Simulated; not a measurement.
# CH7AlOSn: energies of removing a hydrogen in Python

The task is energies of removing a hydrogen, for CH7AlOSn.

All numbers are computed with the Python package of the program. Level of theory: r2SCAN0/def2-TZVP.

## (1) Starting point

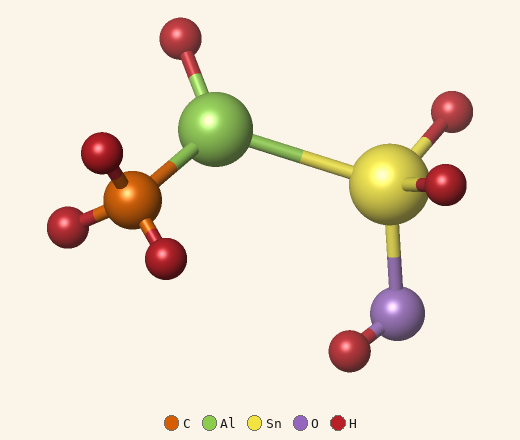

The starting structure, viewed from a chosen angle; carbon orange, aluminium green, tin yellow, oxygen purple, hydrogen red.

ch7alosn.xyz, read by the script:

```xyz
11

C    -0.78740    1.87030   -0.34270
Al   -0.47080    0.10270   -1.09780
Sn    0.99840   -1.58480    0.25300
O     0.26510   -1.91500    2.02470
H    -0.32710    2.01270    0.60910
H    -1.92980    2.06040   -0.22370
H    -0.42610    2.68890   -1.04970
H    -1.04210   -0.30460   -2.51440
H     2.62430   -0.87430    0.54630
H     1.17440   -3.09020   -0.59240
H    -0.01350   -1.02300    2.40810
```

## (2) The script

bde_ch7alosn.py reads:

```python
import dft as az


def energy(molecule, charge=0, unpaired=0):
    calc = (
        molecule.calculation()
        .basis(gaussian="def2-TZVP")
        .functional("r2scan0")
    )
    if charge:
        calc = calc.charge(charge)
    if unpaired:
        calc = calc.spin("collinear", total=unpaired)
    report = calc.run(threads=1).report
    if report["published_state_doubts"]:
        print("  doubts:", report["published_state_doubts"])
    return report["free_energy_ev"]

def without(molecule, index):
    rest = az.Crystal.molecule()
    for i, site in enumerate(molecule.cartesian_sites):
        if i != index:
            rest = rest.atom(site.symbol, site.position_ang)
    return rest


def main() -> None:
    mol = az.Crystal.molecule_from_extxyz("ch7alosn.xyz")

    whole = energy(mol, 0)
    hydrogen = energy(az.Crystal.molecule().atom("H", (0, 0, 0)), 0, 1)
    print(f"E(molecule) = {whole:.5f} eV, E(H) = {hydrogen:.5f} eV")
    for index in [6, 7, 9]:
        radical = energy(without(mol, index), 0, 1)
        print(f"H{index}: homolysis {96.485332 * (radical + hydrogen - whole):.1f} kJ/mol")
        anion = energy(without(mol, index), -1)
        print(f"H{index}: loss of a proton {96.485332 * (anion - whole):.1f} kJ/mol")


if __name__ == "__main__":
    main()
```

## (3) What the engine is handed

The package turns the script's settings into the engine's input (first run):

```yaml
crystal:
  periodic: [false, false, false]
  atoms:
    - { symbol: C, position_ang: [-0.7874, 1.8703, -0.3427] }
    - { symbol: Al, position_ang: [-0.4708, 0.1027, -1.0978] }
    - { symbol: Sn, position_ang: [0.9984, -1.5848, 0.253] }
    - { symbol: O, position_ang: [0.2651, -1.915, 2.0247] }
    - { symbol: H, position_ang: [-0.3271, 2.0127, 0.6091] }
    - { symbol: H, position_ang: [-1.9298, 2.0604, -0.2237] }
    - { symbol: H, position_ang: [-0.4261, 2.6889, -1.0497] }
    - { symbol: H, position_ang: [-1.0421, -0.3046, -2.5144] }
    - { symbol: H, position_ang: [2.6243, -0.8743, 0.5463] }
    - { symbol: H, position_ang: [1.1744, -3.0902, -0.5924] }
    - { symbol: H, position_ang: [-0.0135, -1.023, 2.4081] }
basis:
  gaussian:
    orbitals: def2-TZVP
hamiltonian:
  xc: r2scan0
```

## (4) The run

Command:

```
python bde_ch7alosn.py
```

The program printed:

```text
E(molecule) = -15626.32019 eV, E(H) = -13.60215 eV
H6: homolysis 448.3 kJ/mol
H6: loss of a proton 1601.8 kJ/mol
H7: homolysis 341.2 kJ/mol
H7: loss of a proton 1574.9 kJ/mol
H9: homolysis 303.4 kJ/mol
H9: loss of a proton 1507.1 kJ/mol
```

Wall time 2.1 min (1 thread of Arm Neoverse V1, shared host); peak memory 0.65 GiB.

## (5) Inputs of later runs

The engine's inputs for some of the other runs:

Run 5, against run 1:

```diff
@@ -11 +10,0 @@
-    - { symbol: H, position_ang: [-1.0421, -0.3046, -2.5144] }
@@ -19,0 +19,3 @@
+magnetization:
+  spin_polarized: true
+  initial_magnetization: 1.0
```

Run 6, against run 1:

```diff
@@ -11 +10,0 @@
-    - { symbol: H, position_ang: [-1.0421, -0.3046, -2.5144] }
@@ -19,0 +19 @@
+total_charge: -1.0
```

Run 7, against run 1:

```diff
@@ -13 +12,0 @@
-    - { symbol: H, position_ang: [1.1744, -3.0902, -0.5924] }
@@ -19,0 +19,3 @@
+magnetization:
+  spin_polarized: true
+  initial_magnetization: 1.0
```

## (6) What the script built

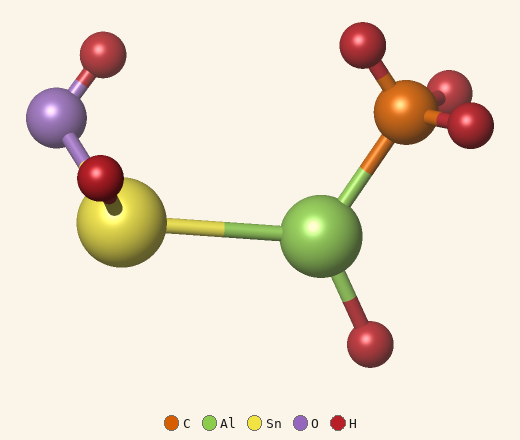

The system of run 8 as the script built it (10 atoms; carbon orange, aluminium green, tin yellow, oxygen purple, hydrogen red).

## (7) The engine's runs

One row for each of the 8 runs:

| run | system | unpaired or total moment | energy (eV) | <S²> | SCF cycles | CPU time (s) |
| --- | --- | --- | --- | --- | --- | --- |
| 1 | CH7AlOSn | not set | -15626.3202 | 0.00 | 16 | 11 |
| 2 | H | 1 | -13.6022 | 0.75 | 8 | 0.28 |
| 3 | CH6AlOSn | 1 | -15608.0720 | 0.76 | 24 | 27 |
| 4 | CH6AlOSn, charge -1 | not set | -15609.7184 | 0.00 | 17 | 10 |
| 5 | CH6AlOSn | 1 | -15609.1818 | 0.76 | 24 | 29 |
| 6 | CH6AlOSn, charge -1 | not set | -15609.9974 | 0.00 | 18 | 11 |
| 7 | CH6AlOSn | 1 | -15609.5739 | 0.76 | 21 | 26 |
| 8 | CH6AlOSn, charge -1 | not set | -15610.6999 | 0.00 | 20 | 12 |

Totals carry meaning only in balanced differences at one level of theory.

## (8) What came out

```
                                              quantity                              value
weakest bond to hydrogen among those tried (homolysis)  H9 (counted from 0), 303.4 kJ/mol
            easiest loss of a proton among those tried                  H9, 1507.1 kJ/mol
                                         runs compared                                  8
```

What this shows: Atoms are numbered as in the script, from 0. The fragments aren't relaxed and zero-point energy is left out, so these aren't bond dissociation enthalpies. Losing a bare proton in the gas phase costs far more than homolysis, as charges must be parted. All 8 runs converged, in 8 to 24 cycles. What to keep in mind:
- The geometry is a force-field or estimated start, not a minimum of this method, and the basis set is short of its limit. All parts are taken at fixed geometry, without zero-point energy.
- def2 sets replace the cores of elements past krypton by effective core potentials.
- The spin-orbit lowering of heavy atoms is left out.
- Anions want diffuse functions, which this basis lacks.
